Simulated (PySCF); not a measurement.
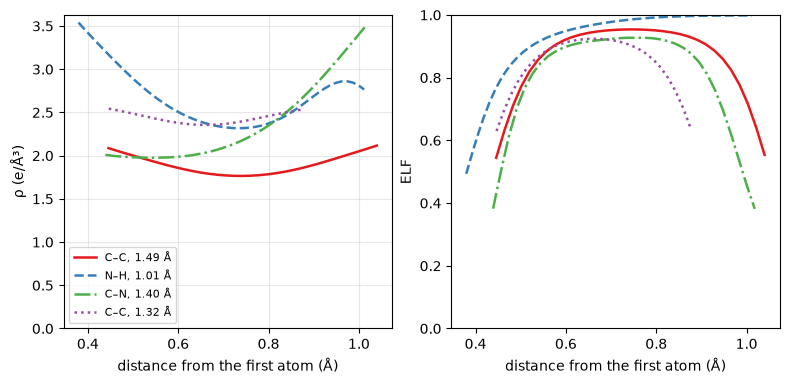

Figure. C7H12N (doublet). Total electron density and electron localisation function along straight lines between neighbouring atoms. The curves leave out the atomic cores.

Geometry: GFN2-xTB.

Computed with UKS B3LYP, pcH-1 on C H N, non-relativistic, mean-field spin-orbit, GIAO (PySCF 2.14.0, density-fitted response routines).

```xyz
20

C     2.1319    0.1716   -0.2015
C     0.8423    0.1792    0.6550
C     0.4338   -1.2371    0.9436
C    -0.7085   -1.7761    0.5512
C    -1.7558   -1.0327   -0.2184
C    -1.1438    0.1742   -0.9429
C    -0.2680    0.9207   -0.0037
N    -0.1494    2.3141   -0.1297
H     2.4339    1.1917   -0.4246
H     2.9384   -0.3316    0.3277
H     1.9508   -0.3507   -1.1374
H     1.0966    0.6697    1.6071
H     1.1544   -1.8248    1.4968
H    -0.9383   -2.8048    0.7958
H    -2.5292   -0.6917    0.4783
H    -2.2366   -1.7018   -0.9367
H    -1.9304    0.8242   -1.3337
H    -0.5731   -0.2045   -1.8048
H     0.2557    2.7556    0.6865
H    -1.0097    2.7655   -0.4115
```

### What kind of bonding do the profiles show?

C–C (1.49 Å): ρ is about 1.8 e/Å³ halfway; the ELF peaks at about 0.95 between the atoms (a covalent bond).
N–H (1.01 Å): the density is about 2.9 e/Å³ at the midpoint; the ELF climbs to about 1 towards the hydrogen, as it does in any bond to H; a covalent bond by its length.
C–N (1.40 Å): ρ is about 2.1 e/Å³ halfway; the ELF peaks at about 0.95 between the atoms, as expected for localised, covalent bonding.
C–C (1.32 Å): ρ is about 2.4 e/Å³ halfway; the ELF peaks at about 0.90 between the atoms: a short, multiple covalent bond.

Timing: the PySCF run behind this (20 atoms in its input) took 91 s of wall time on one thread of Intel Xeon Platinum 8488C, with a peak memory of 0.99 GiB. The host was shared with other jobs.
